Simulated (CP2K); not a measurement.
# Fluoroform: F 1s absorption

The F K edge of one free molecule of fluoroform (CHF₃), computed by linear-response time-dependent DFT in CP2K (PBE with 45 % exact exchange, aug-cc-pVTZ basis) at a relaxed geometry; the core level is corrected by the GW2X method. Each line is drawn as a Gaussian of 0.4 eV full width. The dashed line marks the ionisation threshold.

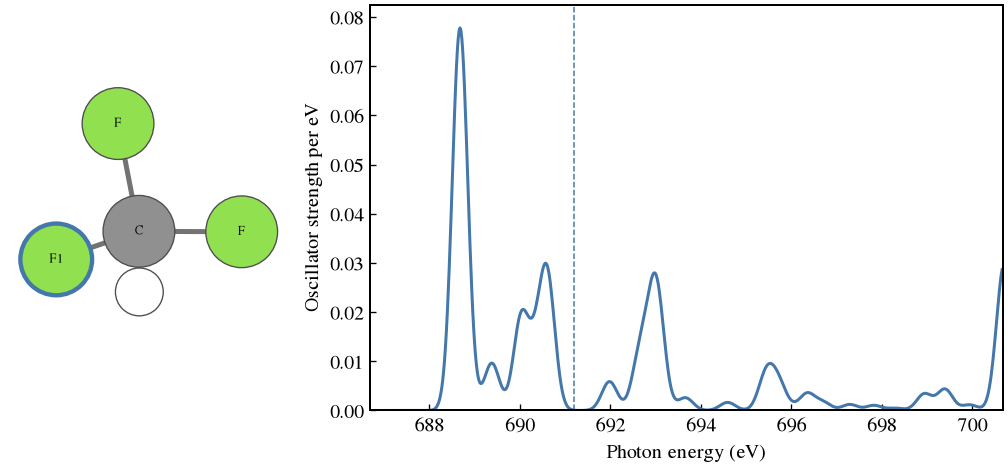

The first maximum lies at 688.7 eV, 2.5 eV below the threshold at 691.2 eV. F1 stands for three atoms with the same bonds; the curves are for one atom. Vibrations and relativity are left out; lines and thresholds can be off by up to about 3 eV. Above the threshold the continuum is cut into single lines by the finite basis, so their positions mean little.

Run time: 21 s on 2 threads of Arm Neoverse V2, shared host (CP2K, core-level spectrum, PBEh(45%), all-electron, CHF3, 5 atoms, basis aug-cc-pVTZ).
